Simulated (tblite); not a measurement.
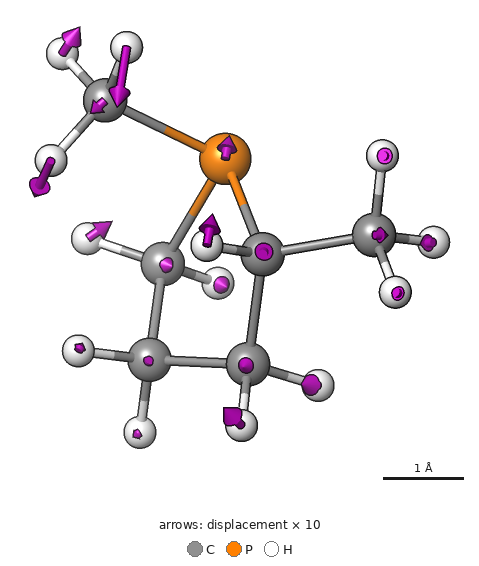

A relaxation of C$_{6}$H$_{13}$P. The starting structure is drawn; purple arrows show the displacements, 10 times their true length. The two geometries are superimposed by the best rigid fit.

Style: ball-and-stick. Shown at a tilt.

These are results of tblite, GFN2-xTB geometry optimisation, gas phase, not measurements. 

Question: Which element moves most?

Answer: Hydrogen: up to 0.089 Å, against 0.035 Å for phosphorus.

Question: What happened in the run?

Answer: An H atom moves most after the best rigid fit: 0.089 Å. By element the largest moves are H 0.089 Å, P 0.035 Å, C 0.030 Å. Near-neighbour distances that change, for instance: C–H 1.113 → 1.092 Å, C–C 1.507 → 1.523 Å, C–P 1.846 → 1.855 Å, C–C 1.537 → 1.529 Å. Among the angles between lasting bonds that change: C–C–P 105.1° → 107.5°, C–C–P 104.0° → 106.4°, C–P–C 93.7° → 91.5°. After 46 geometry steps the energy has fallen by 1.36 kcal/mol.
